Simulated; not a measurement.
C$_{2}$H$_{10}$Si: several calculations on one system

### Relaxation

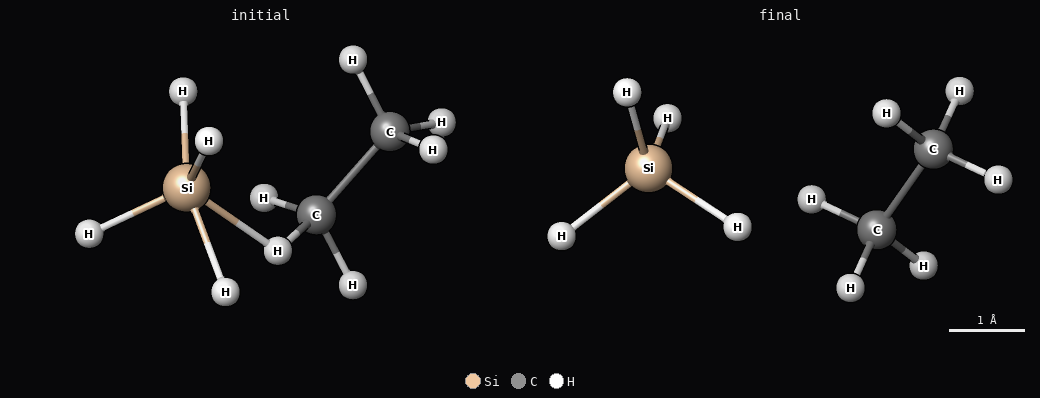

The structure of C₂H₁₀Si (started from a transition state, displaced along its imaginary mode) before (left) and after (right) a relaxation, at one scale.

A ball-and-stick model, seen at a tilt.

All numbers below come from RKS PBE0-D4/def2-TZVP.

The input:
```yaml
crystal:
  periodic: [false, false, false]
  atoms:
    - {symbol: Si, position_ang: [-0.552062, 0.851872, 1.183653]}
    - {symbol: C, position_ang: [0.207335, -0.892356, -0.159643]}
    - {symbol: C, position_ang: [0.447996, -0.246366, -1.512254]}
    - {symbol: H, position_ang: [-1.685691, 0.733198, 0.086795]}
    - {symbol: H, position_ang: [-0.087932, 2.213461, 0.900216]}
    - {symbol: H, position_ang: [-1.330429, 0.434454, 2.389370]}
    - {symbol: H, position_ang: [0.467780, -0.347868, 0.744705]}
    - {symbol: H, position_ang: [0.811227, 0.522266, 1.928994]}
    - {symbol: H, position_ang: [0.956378, -1.642245, 0.088929]}
    - {symbol: H, position_ang: [-0.788737, -1.362917, -0.060227]}
    - {symbol: H, position_ang: [-0.345242, 0.455770, -1.791917]}
    - {symbol: H, position_ang: [1.397535, 0.291041, -1.504013]}
    - {symbol: H, position_ang: [0.501743, -1.010209, -2.294608]}
basis:
  gaussian: {orbitals: def2-TZVP}
hamiltonian: {xc: pbe0, dispersion: d4}
relax: {f_tol: 0.005, max_steps: 200}
```

Launched with:
```bash
dft run in.yaml --threads 4 --pin off --events-out ev --progress --plain --max-ram 9574MiB
```

Question: What changed between the two?

Answer: After 26 accepted moves (32 points after the start) the energy has fallen by 2.746 eV. Largest force component: 1.8 eV/Å at the start, 0.0034 eV/Å at the end. The line search rejected the trial steps at points 14, 15, 18, 19, 30, 31 of the run, counted from 0. The forces were under the threshold at step 12 (counted from 0), but the run went on from there. H5 moves most after the best rigid fit: 1.55 Å. By element the largest moves are H 1.55 Å, Si 1.00 Å, C 0.78 Å. Near-neighbour distances that change, for instance: Si1–H7 1.635 → 3.688 Å, Si1–C2 2.329 → 4.099 Å, Si1–H8 1.588 → 1.484 Å, Si1–H4 1.582 → 1.484 Å. Bonds break, among them: Si1–H7 (1.63 → 3.69 Å). Bond angles that change, for instance: H4–Si1–H8 157.7° → 109.5°, H5–Si1–H8 90.7° → 109.4°, H7–C2–H9 89.4° → 107.5°.

### Relaxation

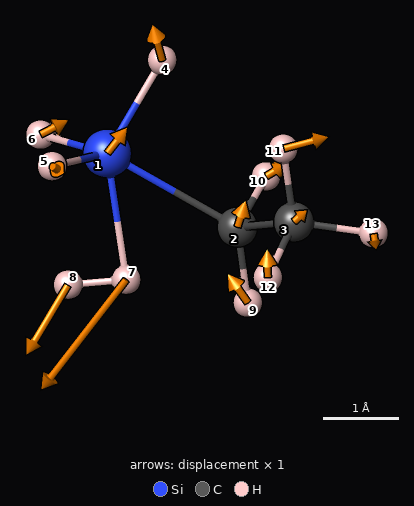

A relaxation of C₂H₁₀Si (started from a transition state, displaced along its imaginary mode). The starting structure is drawn; orange arrows show the displacements, at their true length. The two geometries are superimposed by the best rigid fit.

A ball-and-stick model, seen at a tilt.

All numbers below come from an electronic-structure code, RKS PBE0-D4/def2-TZVP. (force threshold 0.005 eV/Å; at most 200 steps)

Q: Describe the change and its energy.

A: After 28 accepted moves (36 points after the start) the energy has fallen by 203.4 kJ/mol. The largest force component goes from 1.5 to 0.0049 eV/Å. The line search rejected the trial steps at points 10, 12, 20, 22, 27, 28, 30, 31 of the run, counted from 0. The forces were under the threshold at step 19 (counted from 0), but the run went on from there. The largest move after the best rigid fit is that of H7, 1.97 Å. Largest moves by element: H 1.97 Å, Si 0.47 Å, C 0.41 Å. Some distances before and after: C2–H7 1.654 → 3.837 Å, Si1–H7 1.733 → 3.848 Å, Si1–H8 1.856 → 3.411 Å, Si1–C2 2.034 → 1.876 Å. Bonds break, among them: Si1–H7 (1.73 → 3.85 Å). Among the angles between lasting bonds that change: C2–Si1–H4 90.2° → 110.4°, Si1–C2–H9 127.5° → 108.1°, Si1–C2–H10 95.8° → 108.1°. Cost: 64 s on 4 threads of Arm Neoverse V1, with other jobs on the host.

### Reaction

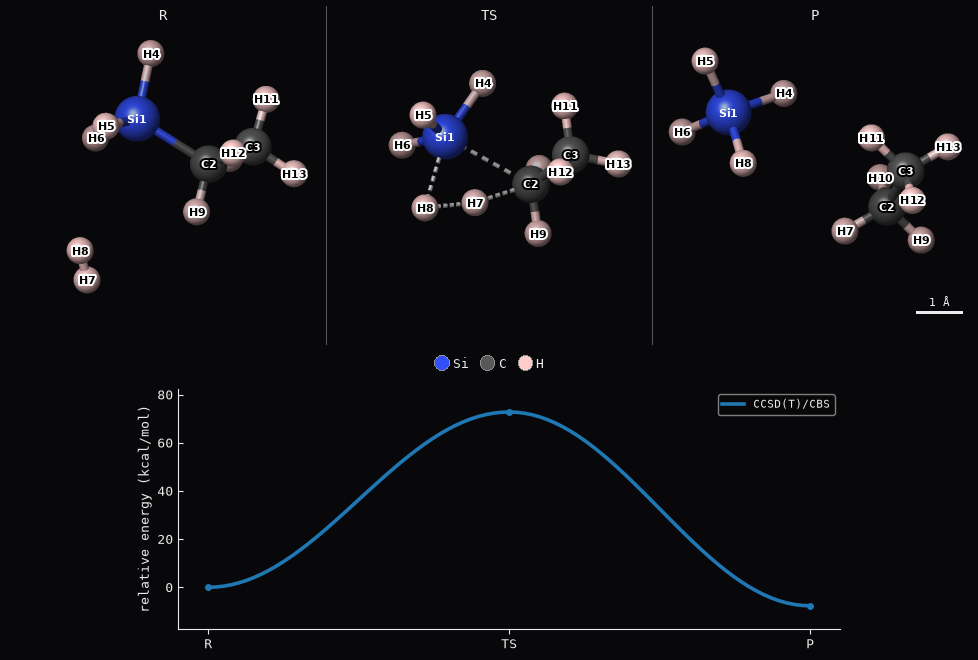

A reaction step of C₂H₁₀Si, with its energy diagram. A ball-and-stick model, seen at a tilt. Dashed sticks mark bonds that form or break.

Stationary points at PBE0-D4/def2-TZVP, single-point energies with CCSD(T)/CBS (def2-TZVPP where no basis is named). The energies are electronic, without zero-point or thermal terms, and both ends are the relaxed geometries reached downhill from the saddle, with any fragments still in contact. CCSD(T)/CBS stands for a frozen-core estimate: MP2 correlation extrapolated from def2-TZVPP and def2-QZVPP, CCSD(T) minus MP2 from the smaller set.

Q: Describe the step and its energetics.

A: Counted by bonded pieces, R holds C₂H₈Si + H₂ and P holds C₂H₆ + SiH₄. From R over the saddle to P, bonds form: Si1–H8 (3.41 → 1.72 → 1.48 Å), C2–H7 (3.84 → 1.36 → 1.09 Å). Bonds break: Si1–C2 (1.88 → 2.18 → 4.10 Å), H7–H8 (0.75 → 1.14 → 2.88 Å). The saddle has one imaginary mode, 1579i cm⁻¹. The end P keeps a soft imaginary mode of 47i cm⁻¹, so it isn't quite a minimum. With CCSD(T)/CBS the barrier is 72.8 kcal/mol from R and 80.5 kcal/mol from P, and P lies 7.7 kcal/mol below R.
